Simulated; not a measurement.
# RbBH4: one candidate structure, part 3 of 4

Where does RbBH4 go from the start given, TbVO4 type (Fddd, No. 70)?

DFT PBE, scalar-relativistic, plane waves, PAW. The steps go on from the part before.

### Step 4. The relaxation

input.yaml reads:

```yaml
crystal:
  lattice:
    - [0.0, 5.1833880216, 5.6147541593]
    - [3.273279851, 0.0, 5.6147541593]
    - [3.273279851, 5.1833880216, 0.0]
  atoms:
    - { symbol: Rb, position: [0.0, 0.0, 0.0] }
    - { symbol: Rb, position: [0.25, 0.25, 0.25] }
    - { symbol: B, position: [0.5, 0.5, 0.5] }
    - { symbol: B, position: [0.75, 0.75, 0.75] }
    - { symbol: H, position: [0.3877240943, 0.7400261181, 0.4737738161] }
    - { symbol: H, position: [0.3984759715, 0.4737738161, 0.7400261181] }
    - { symbol: H, position: [0.7400261181, 0.3877240943, 0.3984759715] }
    - { symbol: H, position: [0.4737738161, 0.3984759715, 0.3877240943] }
    - { symbol: H, position: [0.8622759057, 0.5099738819, 0.7762261839] }
    - { symbol: H, position: [0.8515240285, 0.7762261839, 0.5099738819] }
    - { symbol: H, position: [0.5099738819, 0.8622759057, 0.8515240285] }
    - { symbol: H, position: [0.7762261839, 0.8515240285, 0.8622759057] }
basis:
  ecutwfc: 420
kpoints:
  mp_grid: { grid: [6, 6, 6] }
hamiltonian:
  xc: pbe
scf:
  occupations: { method: gaussian, width: 0.02 }
output:
  forces: true
  stress: true
  eigenvalues: true
relax:
  adjacent_minimum: "off"
  f_tol: 0.01
  max_steps: 80
  cell: { stress_tol: 0.05 }
```

On the command line:

```sh
dft run input.yaml --threads 1 --pin off --max-ram 2560MiB --backend cpu --events-out ev --progress --plain --runs-dir out
```

Output:

```text
Warning: RAYON_NUM_THREADS=1 ignored (pool sized by the plan → 1); use --threads N
Engine: dft, aarch64-unknown-linux-gnu
Pseudopotentials: kind: paw
Pseudopotential: Rb, paw, valence charge 9, recommended cutoff 420 eV (normal), Rb.paw
Pseudopotential: B, paw, valence charge 3, recommended cutoff 420 eV (normal), B.paw
Pseudopotential: H, paw, valence charge 1, recommended cutoff 420 eV (normal), H.paw
Functional definition: PBE
  parameter kappa = 0.804
  parameter beta = 0.06672455060314922
  exchange = pbe_x(kappa = kappa, mu = beta*pi^2/3)
  correlation = pbe_c(beta = beta)
Crystal: 12 atoms, lattice volume = 190.527 Å³
Basis set: ecut = 420 eV, 3745 PW (Γ), exchange–correlation on 108×90×90 points (8 copies of the dense FFT grid, shifted against one another)
Bands: 28, of which v1, the nominal top of the filled ones, is band 16 counted from 1 (15 counted from 0)
Symmetry: 8 space group operations
Space group: Fddd (ITA 70), of the structure as read, at distance tolerance 5.8e-5 Å
k-points: 46 of 216
Non-local potential: Rb, projectors of the file, l = 0: 3, l = 1: 2, l = 2: 2
Non-local potential: B, projectors of the file, l = 0: 2, l = 1: 2, l = 2: 1
Non-local potential: H, projectors of the file, l = 0: 2, l = 1: 1
PAW form: soft (Blöchl's): semilocal exchange-correlation on the pseudo side does not see the compensation charge
PAW one-centre angular grid: Rb, 110 points (default); XC on 64 Gauss nodes
PAW one-centre angular grid: B, 110 points (default); XC on 64 Gauss nodes
PAW one-centre angular grid: H, 110 points (default); XC on 64 Gauss nodes
Initial density: superposition of atomic densities (neutral atoms: chi_scale 0, normalization atom), corrected by the library's trained network
Initial wavefunctions: pseudopotential atomic-orbital guess
Functional: x = pbe(κ = 0.804, μ = 0.2195149727645171), c = pbe(β = 0.06672455060314922)
SCF iter   1: F=—  HF=-6977.291116 eV  |F-HF|=—  |Δ(HF+E_count)|=         —  Δρ=1.34e-3  dr2=1.05e-2  ethr=1.77e-3  ⟨swp⟩=7.2  Hψ=7435  notcnv=0  defer=43
preconditioner: auto → Resta (q_TF=auto, 2.027 Å⁻¹)  ε∞=2.2  [insulator: Δε(μ)=4.942 eV  Ē_g=12.901 eV  σ=0.020 eV  W_gap=1.00  n_scr=26 (ndim 8)  ℏωp=14.2 eV  f_vac=0.124  D(μ)=0.00/eV (n_scr^D=0)  ε∞_Penn≈2.2]
SCF iter   2: F=—  HF=-6977.290600 eV  |F-HF|=—  |Δ(HF+E_count)|=   5.15e-4  Δρ=6.75e-4  dr2=1.92e-3  ethr=3.28e-5  ⟨swp⟩=3.0  Hψ=3054  notcnv=0  defer=225
SCF iter   3: F=—  HF=-6977.291617 eV  |F-HF|=—  |Δ(HF+E_count)|=   1.02e-3  Δρ=2.84e-4  dr2=4.03e-4  ethr=5.99e-6  ⟨swp⟩=2.7  Hψ=1938  notcnv=0  defer=225
SCF iter   4: F=—  HF=-6977.291952 eV  |F-HF|=—  |Δ(HF+E_count)|=   3.35e-4  Δρ=5.04e-5  dr2=6.70e-6  ethr=1.26e-6  ⟨swp⟩=2.2  Hψ=2033  notcnv=0  defer=225
SCF iter   5: F=—  HF=-6977.291983 eV  |F-HF|=—  |Δ(HF+E_count)|=   3.05e-5  Δρ=1.13e-5  dr2=2.23e-7  ethr=2.09e-8  ⟨swp⟩=2.1  Hψ=1705  notcnv=0  defer=225
SCF iter   6: F=-6977.291983 eV  HF=-6977.291983 eV  |F-HF|=1.15e-8  |Δ(HF+E_count)|=   3.19e-7  Δρ=1.53e-6  dr2=5.52e-9  ethr=3.13e-10  ⟨swp⟩=11.7  Hψ=7746  notcnv=0
SCF 1 converged in 6 iterations: F = -6977.291983 eV  dr2 = 5.52e-9
relax step   1: F+E_penalty+E_count = -6977.29198299 eV  Δ(F+E_penalty+E_count) = +0.000e0 eV  max|allowed force component| = 1.108e-2 eV/Å  Δτ_max = 0.0000 Å  P = +0.093 GPa  Ω = 190.527 Å³  (6 SCF iters, dr2 threshold 1.00e-7 eV, accepted)
Crystal: 12 atoms, lattice volume = 190.889 Å³
Basis set: ecut = 420 eV, 3729 PW (Γ), exchange–correlation on 108×90×90 points (8 copies of the dense FFT grid, shifted against one another)
Initial density: handed on by an earlier stage of this run
Initial wavefunctions: those handed on with the density
iter 1 solved again at ethr=2.31e-6 eV; its pass at ethr=3.10e-3 eV (dr2=7.40e-4 eV) is discarded
SCF iter   1: F=—  HF=-6977.295014 eV  |F-HF|=—  |Δ(HF+E_count)|=         —  Δρ=8.04e-4  dr2=7.52e-4  ethr=2.31e-6  ⟨swp⟩=3.2  Hψ=7547  notcnv=0  defer=1
preconditioner: auto → Resta (q_TF=auto, 2.026 Å⁻¹)  ε∞=2.2  [insulator: Δε(μ)=4.872 eV  Ē_g=12.890 eV  σ=0.020 eV  W_gap=1.00  n_scr=26 (ndim 8)  ℏωp=14.2 eV  f_vac=0.117  D(μ)=0.00/eV (n_scr^D=0)  ε∞_Penn≈2.2]
SCF iter   2: F=—  HF=-6977.294908 eV  |F-HF|=—  |Δ(HF+E_count)|=   1.07e-4  Δρ=4.05e-4  dr2=1.72e-4  ethr=2.31e-6  ⟨swp⟩=1.1  Hψ=1328  notcnv=0
SCF iter   3: F=—  HF=-6977.294889 eV  |F-HF|=—  |Δ(HF+E_count)|=   1.89e-5  Δρ=6.40e-5  dr2=9.70e-6  ethr=5.36e-7  ⟨swp⟩=2.1  Hψ=1648  notcnv=0
SCF iter   4: F=—  HF=-6977.294897 eV  |F-HF|=—  |Δ(HF+E_count)|=   8.37e-6  Δρ=1.45e-5  dr2=3.05e-7  ethr=3.03e-8  ⟨swp⟩=2.0  Hψ=1656  notcnv=0
SCF iter   5: F=-6977.294897 eV  HF=-6977.294897 eV  |F-HF|=2.26e-8  |Δ(HF+E_count)|=   2.44e-7  Δρ=4.26e-6  dr2=3.96e-8  ethr=3.88e-10  ⟨swp⟩=7.2  Hψ=6263  notcnv=0
SCF 2 converged in 5 iterations: F = -6977.294897 eV  dr2 = 3.96e-8
relax step   2: F+E_penalty+E_count = -6977.29489720 eV  Δ(F+E_penalty+E_count) = -2.914e-3 eV  max|allowed force component| = 6.912e-3 eV/Å  Δτ_max = 0.0063 Å  P = +0.011 GPa  Ω = 190.889 Å³  energy of the carried Pulay correction = -2.308e-4 eV  (5 SCF iters, dr2 threshold 1.24e-7 eV, accepted)
Crystal: 12 atoms, lattice volume = 190.044 Å³
Basis set: ecut = 420 eV, 3709 PW (Γ), exchange–correlation on 108×90×90 points (8 copies of the dense FFT grid, shifted against one another)
iter 1 solved again at ethr=9.25e-5 eV; its pass at ethr=3.10e-3 eV (dr2=2.96e-2 eV) is discarded
SCF iter   1: F=—  HF=-6977.330435 eV  |F-HF|=—  |Δ(HF+E_count)|=         —  Δρ=5.52e-3  dr2=3.04e-2  ethr=9.25e-5  ⟨swp⟩=3.4  Hψ=8648  notcnv=0
preconditioner: auto → Resta (q_TF=auto, 2.027 Å⁻¹)  ε∞=2.2  [insulator: Δε(μ)=4.840 eV  Ē_g=12.879 eV  σ=0.020 eV  W_gap=1.00  n_scr=26 (ndim 8)  ℏωp=14.3 eV  f_vac=0.102  D(μ)=0.00/eV (n_scr^D=0)  ε∞_Penn≈2.2]
SCF iter   2: F=—  HF=-6977.327465 eV  |F-HF|=—  |Δ(HF+E_count)|=   2.97e-3  Δρ=2.81e-3  dr2=7.80e-3  ethr=9.25e-5  ⟨swp⟩=1.0  Hψ=1292  notcnv=0
SCF iter   3: F=—  HF=-6977.326656 eV  |F-HF|=—  |Δ(HF+E_count)|=   8.09e-4  Δρ=1.33e-4  dr2=3.31e-5  ethr=2.44e-5  ⟨swp⟩=2.0  Hψ=2152  notcnv=0
SCF iter   4: F=—  HF=-6977.326681 eV  |F-HF|=—  |Δ(HF+E_count)|=   2.52e-5  Δρ=4.39e-5  dr2=3.61e-6  ethr=1.03e-7  ⟨swp⟩=2.0  Hψ=1656  notcnv=0
SCF iter   5: F=—  HF=-6977.326684 eV  |F-HF|=—  |Δ(HF+E_count)|=   2.73e-6  Δρ=1.01e-5  dr2=1.51e-7  ethr=1.13e-8  ⟨swp⟩=2.6  Hψ=1847  notcnv=0
SCF iter   6: F=-6977.326684 eV  HF=-6977.326684 eV  |F-HF|=6.20e-9  |Δ(HF+E_count)|=   2.22e-7  Δρ=1.28e-6  dr2=2.68e-9  ethr=3.14e-10  ⟨swp⟩=6.9  Hψ=5971  notcnv=0
SCF 3 converged in 6 iterations: F = -6977.326684 eV  dr2 = 2.68e-9
relax step   3: F+E_penalty+E_count = -6977.32668430 eV  Δ(F+E_penalty+E_count) = -3.179e-2 eV  max|allowed force component| = 1.170e-2 eV/Å  Δτ_max = 0.0451 Å  P = -0.186 GPa  Ω = 190.044 Å³  energy of the carried Pulay correction = +3.092e-4 eV  (6 SCF iters, dr2 threshold 1.00e-7 eV, accepted)
[... from here on, the SCF cycles and remarks between the steps are left out ...]
relax step   4: F+E_penalty+E_count = -6977.38118832 eV  Δ(F+E_penalty+E_count) = -5.450e-2 eV  max|allowed force component| = 4.943e-2 eV/Å  Δτ_max = 0.0444 Å  P = -0.128 GPa  Ω = 186.656 Å³  energy of the carried Pulay correction = +2.497e-3 eV  (5 SCF iters, dr2 threshold 5.53e-7 eV, accepted)
relax step   5: F+E_penalty+E_count = -6977.45765190 eV  Δ(F+E_penalty+E_count) = -7.646e-2 eV  max|allowed force component| = 1.044e-1 eV/Å  Δτ_max = 0.0446 Å  P = +0.033 GPa  Ω = 181.670 Å³  energy of the carried Pulay correction = +5.789e-3 eV  (5 SCF iters, dr2 threshold 9.50e-7 eV, accepted)
relax step   6: F+E_penalty+E_count = -6977.55858588 eV  Δ(F+E_penalty+E_count) = -1.009e-1 eV  max|allowed force component| = 1.334e-1 eV/Å  Δτ_max = 0.0477 Å  P = +0.102 GPa  Ω = 175.616 Å³  energy of the carried Pulay correction = +9.908e-3 eV  (5 SCF iters, dr2 threshold 1.19e-6 eV, accepted)
relax step   7: F+E_penalty+E_count = -6977.67681565 eV  Δ(F+E_penalty+E_count) = -1.182e-1 eV  max|allowed force component| = 1.319e-1 eV/Å  Δτ_max = 0.0524 Å  P = +0.123 GPa  Ω = 168.400 Å³  energy of the carried Pulay correction = +1.500e-2 eV  (5 SCF iters, dr2 threshold 1.20e-6 eV, accepted)
relax step   8: F+E_penalty+E_count = -6977.77879811 eV  Δ(F+E_penalty+E_count) = -1.020e-1 eV  max|allowed force component| = 2.158e-1 eV/Å  Δτ_max = 0.0545 Å  P = +0.744 GPa  Ω = 161.457 Å³  energy of the carried Pulay correction = +2.009e-2 eV  (5 SCF iters, dr2 threshold 1.20e-6 eV, accepted)
relax step   9: F+E_penalty+E_count = -6977.77975411 eV  Δ(F+E_penalty+E_count) = -9.560e-4 eV  max|allowed force component| = 3.004e-1 eV/Å  Δτ_max = 0.1172 Å  P = -0.467 GPa  Ω = 153.242 Å³  energy of the carried Pulay correction = +2.639e-2 eV  (6 SCF iters, dr2 threshold 1.20e-6 eV, rejected (line search))
relax step  10: F+E_penalty+E_count = -6977.83522413 eV  Δ(F+E_penalty+E_count) = -5.643e-2 eV  max|allowed force component| = 7.543e-2 eV/Å  Δτ_max = 0.0561 Å  P = +0.256 GPa  Ω = 161.193 Å³  energy of the carried Pulay correction = +2.029e-2 eV  (8 SCF iters, accepted)
relax step  11: F+E_penalty+E_count = -6977.84213464 eV  Δ(F+E_penalty+E_count) = -6.911e-3 eV  max|allowed force component| = 3.780e-3 eV/Å  Δτ_max = 0.0246 Å  P = +0.031 GPa  Ω = 161.187 Å³  energy of the carried Pulay correction = +2.030e-2 eV  (5 SCF iters, dr2 threshold 4.93e-7 eV, accepted)
relax step  12: F+E_penalty+E_count = -6977.84210119 eV  Δ(F+E_penalty+E_count) = +3.346e-5 eV  max|allowed force component| = 1.476e-3 eV/Å  Δτ_max = 0.0009 Å  P = +0.020 GPa  Ω = 161.288 Å³  energy of the carried Pulay correction = +2.022e-2 eV  (4 SCF iters, dr2 threshold 6.92e-9 eV, accepted)
relax step  13: F+E_penalty+E_count = -6977.84199640 eV  Δ(F+E_penalty+E_count) = +1.048e-4 eV  max|allowed force component| = 1.608e-3 eV/Å  Δτ_max = 0.0012 Å  P = +0.010 GPa  Ω = 161.469 Å³  energy of the carried Pulay correction = +2.009e-2 eV  (7 SCF iters, accepted)
relax step  14: F+E_penalty+E_count = -6977.89947650 eV  Δ(F+E_penalty+E_count) = -5.748e-2 eV  max|allowed force component| = 5.056e-3 eV/Å  Δτ_max = 0.0000 Å  P = +0.216 GPa  Ω = 161.469 Å³  stress off target by 6.38e-1 GPa  SCF on the basis re-selected at this cell (its energy is not comparable with the rows above)  (6 SCF iters)
relax step  15: F+E_penalty+E_count = -6977.90997994 eV  Δ(F+E_penalty+E_count) = -1.050e-2 eV  max|allowed force component| = 7.844e-3 eV/Å  Δτ_max = 0.0172 Å  P = +0.129 GPa  Ω = 165.117 Å³  energy of the carried Pulay correction = -2.705e-3 eV  (5 SCF iters, dr2 threshold 1.02e-6 eV, accepted)
relax step  16: F+E_penalty+E_count = -6977.91037274 eV  Δ(F+E_penalty+E_count) = -3.928e-4 eV  max|allowed force component| = 5.411e-3 eV/Å  Δτ_max = 0.0101 Å  P = +0.016 GPa  Ω = 168.237 Å³  energy of the carried Pulay correction = -4.965e-3 eV  (6 SCF iters, dr2 threshold 2.16e-7 eV, accepted)
relax step  17: F+E_penalty+E_count = -6977.91722441 eV  Δ(F+E_penalty+E_count) = -6.852e-3 eV  max|allowed force component| = 4.896e-3 eV/Å  Δτ_max = 0.0000 Å  P = +0.050 GPa  Ω = 168.237 Å³  stress off target by 1.18e-1 GPa  SCF on the basis re-selected at this cell (its energy is not comparable with the rows above)  (5 SCF iters)
relax step  18: F+E_penalty+E_count = -6977.91702414 eV  Δ(F+E_penalty+E_count) = +2.003e-4 eV  max|allowed force component| = 2.578e-4 eV/Å  Δτ_max = 0.0021 Å  P = +0.019 GPa  Ω = 169.017 Å³  energy of the carried Pulay correction = -5.649e-4 eV  (5 SCF iters, dr2 threshold 3.46e-8 eV, accepted)
relax step  19: F+E_penalty+E_count = -6977.91660160 eV  Δ(F+E_penalty+E_count) = +4.225e-4 eV  max|allowed force component| = 3.410e-4 eV/Å  Δτ_max = 0.0023 Å  P = -0.003 GPa  Ω = 169.733 Å³  energy of the carried Pulay correction = -1.089e-3 eV  (7 SCF iters, accepted)
iter 1 solved again at ethr=2.47e-7 eV; its pass at ethr=3.10e-3 eV (dr2=7.90e-5 eV) is discarded
SCF iter   1: F=—  HF=-6977.917104 eV  |F-HF|=—  |Δ(HF+E_count)|=         —  Δρ=8.55e-5  dr2=3.75e-7  ethr=2.47e-7  ⟨swp⟩=3.5  Hψ=11501  notcnv=0
preconditioner: auto → Resta (q_TF=auto, 2.066 Å⁻¹)  ε∞=2.3  [insulator: Δε(μ)=5.332 eV  Ē_g=13.193 eV  σ=0.020 eV  W_gap=1.00  n_scr=32 (ndim 8)  ℏωp=15.1 eV  f_vac=0.029  D(μ)=0.00/eV (n_scr^D=0)  ε∞_Penn≈2.3]
SCF iter   2: F=—  HF=-6977.917580 eV  |F-HF|=—  |Δ(HF+E_count)|=   4.76e-4  Δρ=4.31e-5  dr2=9.56e-8  ethr=1.17e-9  ⟨swp⟩=2.1  Hψ=2082  notcnv=0
SCF iter   3: F=—  HF=-6977.917733 eV  |F-HF|=—  |Δ(HF+E_count)|=   1.53e-4  Δρ=2.33e-6  dr2=4.01e-9  ethr=2.99e-10  ⟨swp⟩=2.0  Hψ=1932  notcnv=0
SCF iter   4: F=—  HF=-6977.917734 eV  |F-HF|=—  |Δ(HF+E_count)|=   2.72e-7  Δρ=4.44e-7  dr2=1.87e-10  ethr=1.25e-11  ⟨swp⟩=2.0  Hψ=1656  notcnv=0
SCF iter   5: F=-6977.917734 eV  HF=-6977.917734 eV  |F-HF|=5.46e-11  |Δ(HF+E_count)|=  5.20e-10  Δρ=7.90e-8  dr2=6.30e-12  ethr=1.00e-12  ⟨swp⟩=5.7  Hψ=4399  notcnv=0
SCF 20 converged in 5 iterations: F = -6977.917734 eV  dr2 = 6.30e-12
relax step  20: F+E_penalty+E_count = -6977.91773358 eV  Δ(F+E_penalty+E_count) = -1.132e-3 eV  max|allowed force component| = 3.439e-4 eV/Å  Δτ_max = 0.0000 Å  P = -0.000 GPa  Ω = 169.733 Å³  stress off target by 1.14e-2 GPa  SCF on the basis re-selected at this cell (its energy is not comparable with the rows above)  (5 SCF iters)
basis re-selected at this cell: Δ(F+E_penalty+E_count) = -1.132e-3 eV, ΔP = +0.002 GPa vs the last step (what re-selecting the basis moved, of the pressure what is left beyond the Pulay correction that the steps carried, after the strain that the cell walked since its last selection, with what the two solves' SCF thresholds leave and, on support functions, any second-order correction that the steps lacked; it is no measure of the basis error at this ecutwfc). This SCF's stress stands 1.14e-2 GPa from its target on what of the cell is left free (relax.cell.stress_tol is 5.00e-2 GPa) and its largest allowed force component is 3.44e-4 eV/Å (relax.f_tol is 1.00e-2 eV/Å): within both
SCF converged after 5 iterations
Free energy (F): -6977.917734 eV
Harris-Foulkes:  -6977.917734 eV  (|F-HF|=5.46e-11)
Internal energy: -6977.917734 eV  (E = F + TS)
E sigma→0 (E₀):  -6977.917734 eV
Fermi energy:    1.873153 eV
--- Per-component energies (eV) ---
  E_band       = -249.506521
  E_kinetic    = 595.244912
  E_local      = -1435.098895  (includes V_loc(G=0)·N_el)
  E_nonlocal   = 381.807910
  E_hartree    = 369.191578
  E_xc         = -399.241783
  E_vxc        = -444.964405  (∫ρ·V_xc dr)
  E_paw        = -5397.703041  (= ΣΔE_a)
  E_vpaw       = -84.868615  (= ΣTr[D̂ρ^β])
  E_aug_tail   = -0.010562  (compensation charges beyond the density's cutoff)
  E_ewald      = -1092.107853
  E_smearing   = -0.000000  (= −TS)
  E_closure    = -0.000000  (closes the sum)
  Σ components = -6977.917734   (vs F -6977.917734, Δ=0.00e0)
--- Forces (eV/Å), atoms counted from 1 ---
  atom   1  Rb    -0.00000000     0.00000000    -0.00000000
  atom   2  Rb     0.00000000    -0.00000000     0.00000000
  atom   3  B     -0.00000000     0.00000000    -0.00000000
  atom   4  B      0.00000000    -0.00000000     0.00000000
  atom   5  H     -0.00034394     0.00003440    -0.00001636
  atom   6  H     -0.00034394    -0.00003440     0.00001636
  atom   7  H      0.00034394    -0.00003440    -0.00001636
  atom   8  H      0.00034394     0.00003440     0.00001636
  atom   9  H      0.00034394    -0.00003440     0.00001636
  atom  10  H      0.00034394     0.00003440    -0.00001636
  atom  11  H     -0.00034394     0.00003440     0.00001636
  atom  12  H     -0.00034394    -0.00003440    -0.00001636
  max |Σ_I F_I| component: 1.08e-19 eV/Å
--- Stress (GPa, compression-positive) ---
       -0.006326       0.000000      -0.000000
        0.000000      -0.006152       0.000000
       -0.000000       0.000000       0.011391
  P = ⅓ Tr σ = -0.0004 GPa (-0.004 kbar)
--- Band table (eV; the first three rows and the last of 46) ---
  k-point 0: bands = ["-24.9707", "-24.9505", "-9.3147", "-9.0246", "-9.0246", "-9.0200", "-9.0081", "-9.0081", "-6.5758", "-6.1708", "-1.7489", "-1.1284", "-1.0560", "-1.0557", "-0.8683", "-0.8680", "4.5391", "5.3454", "6.2621", "6.9051", "7.5750", "7.5755", "8.1344", "8.1347", "8.2346", "8.4135", "8.8336", "8.8485"]
  k-point 1: bands = ["-24.9689", "-24.9508", "-9.3023", "-9.0951", "-9.0591", "-9.0240", "-9.0188", "-8.9961", "-6.4399", "-6.0977", "-1.7139", "-1.3177", "-1.2354", "-1.0896", "-0.9331", "-0.9111", "4.8529", "5.7092", "6.5243", "6.9832", "7.2446", "7.5184", "7.7309", "8.2563", "8.4056", "8.5248", "9.1745", "9.4835"]
  k-point 2: bands = ["-24.9650", "-24.9518", "-9.2879", "-9.2184", "-9.1246", "-9.0406", "-9.0183", "-8.9764", "-6.1598", "-5.9588", "-1.7654", "-1.6421", "-1.4760", "-1.1536", "-1.0610", "-1.0135", "5.5152", "6.4589", "6.6309", "7.0923", "7.3134", "7.6215", "7.9917", "8.0889", "8.6953", "9.1207", "9.2257", "9.7772"]
  k-point 45: bands = ["-24.9606", "-24.9606", "-9.1791", "-9.1791", "-9.0564", "-9.0564", "-8.9758", "-8.9758", "-6.3532", "-6.3532", "-1.5017", "-1.5017", "-1.0919", "-1.0919", "-0.8204", "-0.8204", "5.5431", "5.5431", "5.9782", "5.9782", "6.6045", "6.6045", "8.0941", "8.0941", "8.6317", "8.6317", "10.5063", "10.5063"]
--- Relaxed structure (17 steps of the walk, 16 accepted, 3 SCFs on fresh bases) ---
  F+E_penalty+E_count = -6977.91773358 eV   max|allowed force component| = 3.439e-4 eV/Å   (the final SCF, on the basis selected at the relaxed cell)
  cell:  # Å, volume = 169.7333 Å³
    - [0.0, 3.426082965772063, 7.230338871822099]
    - [3.42594661007808, 0.0, 7.230338871822099]
    - [3.42594661007808, 3.426082965772063, 0.0]
  atoms:
    - { symbol: Rb, position: [-5.514650313185765e-19, 6.35141168880574e-19, -5.606148527958945e-19] }
    - { symbol: Rb, position: [0.2500000000000001, 0.25, 0.24999999999999994] }
    - { symbol: B, position: [0.5000000000000002, 0.5, 0.4999999999999999] }
    - { symbol: B, position: [0.7500000000000002, 0.75, 0.7499999999999999] }
    - { symbol: H, position: [0.3432778281231398, 0.756308508407897, 0.4502184644175815] }
    - { symbol: H, position: [0.4501951990513817, 0.45021846441758173, 0.756308508407897] }
    - { symbol: H, position: [0.756308508407897, 0.3432778281231398, 0.4501951990513816] }
    - { symbol: H, position: [0.45021846441758173, 0.4501951990513817, 0.34327782812313967] }
    - { symbol: H, position: [0.9067221718768604, 0.493691491592103, 0.7997815355824179] }
    - { symbol: H, position: [0.7998048009486183, 0.7997815355824176, 0.49369149159210335] }
    - { symbol: H, position: [0.4936914915921029, 0.9067221718768605, 0.7998048009486186] }
    - { symbol: H, position: [0.7997815355824175, 0.7998048009486184, 0.9067221718768608] }
```

It took 5 min on 1 thread of Arm Neoverse V1, shared host; peak memory 0.54 GiB.

Step by step:

```
step  E - E(step 1) (eV/cell)  largest force component (eV/Å)  pressure (GPa)  volume (Å³)
   1                   0.0000                          0.0111            0.09       190.53
   2                  -0.0029                          0.0069            0.01       190.89
   3                  -0.0347                          0.0117           -0.19       190.04
   4                  -0.0892                          0.0494           -0.13       186.66
   5                  -0.1657                          0.1044            0.03       181.67
   6                  -0.2666                          0.1334            0.10       175.62
   7                  -0.3848                          0.1319            0.12       168.40
   8                  -0.4868                          0.2158            0.74       161.46
   9                  -0.4878                          0.3004           -0.47       153.24
  10                  -0.5432                          0.0754            0.26       161.19
  11                  -0.5502                          0.0038            0.03       161.19
  12                  -0.5501                          0.0015            0.02       161.29
  13                  -0.5500                          0.0016            0.01       161.47
  14                  -0.6075                          0.0051            0.22       161.47
  15                  -0.6180                          0.0078            0.13       165.12
  16                  -0.6184                          0.0054            0.02       168.24
  17                  -0.6252                          0.0049            0.05       168.24
  18                  -0.6250                          0.0003            0.02       169.02
  19                  -0.6246                          0.0003            0.00       169.73
  20                  -0.6258                          0.0003            0.00       169.73
```

Step 1 is the start. Steps 14, 17, 20 each repeat the geometry before them on a plane-wave basis chosen anew, so the energy can jump there without any move. Step 9 was tried and not accepted.

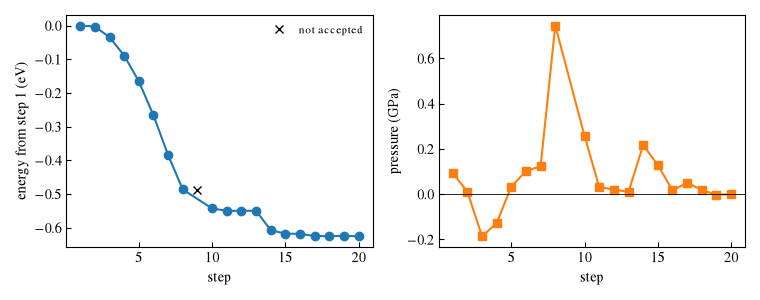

Energy and pressure along the relaxation.

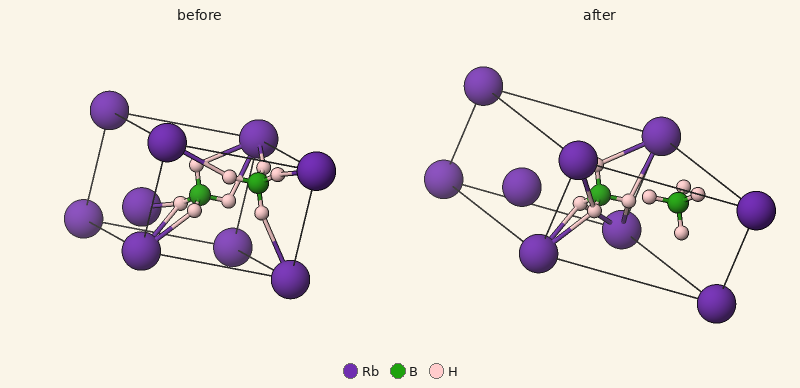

Before and after, at one scale.

|  | before | after | change |
| --- | --- | --- | --- |
| a (Å) | 7.642 | 8.001 | +4.7 % |
| b (Å) | 6.499 | 8.001 | +23.1 % |
| c (Å) | 6.130 | 4.845 | -21.0 % |
| α (°) | 74.40 | 72.38 | -2.7 % |
| β (°) | 55.00 | 72.37 | +31.6 % |
| γ (°) | 50.60 | 35.25 | -30.3 % |
| volume (Å³/atom) | 15.88 | 14.14 | -10.9 % |
| shortest distance (Å) | 1.233 | 1.233 | 0.0 % |
| space group (0.01 Å) | Fddd | I4_1/amd | changed |

(Continued in part 4 of 4.)
